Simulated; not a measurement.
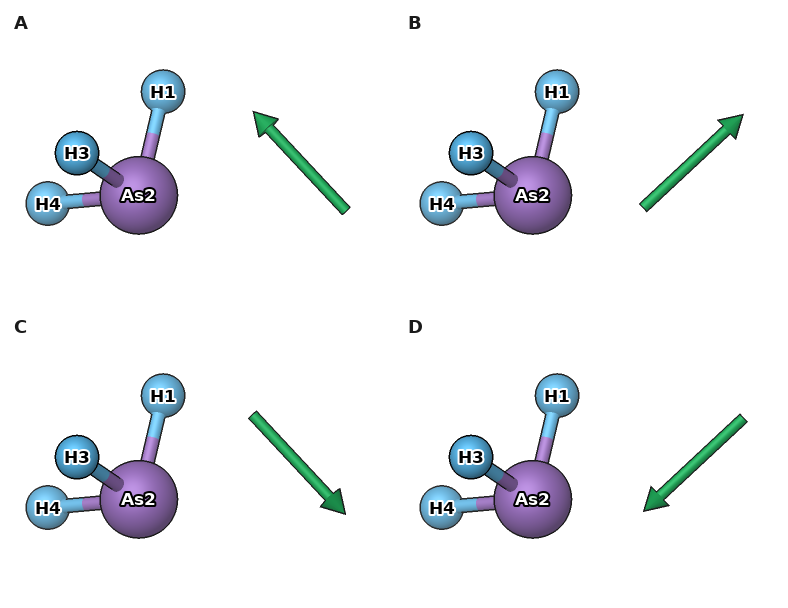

The same molecule four times, each with an arrow. Computed geometry: PBE0-D4/def2-TZVP optimisation. Method: RKS PBE0-D4/def2-TZVP.

Which arrow points along the dipole moment, from the negative to the positive end?

Answer. A. The dipole moment is 0.34 D; it points from the side of As2 to the side of H1, H3, H4 (the outermost atoms at the two ends).

Cost: the PBE0-D4/def2-TZVP vibrational analysis behind this (4 atoms in its input) took 2.4 s of wall time on 8 threads of Arm Neoverse V2. The host was shared with other jobs. The program was a development build.
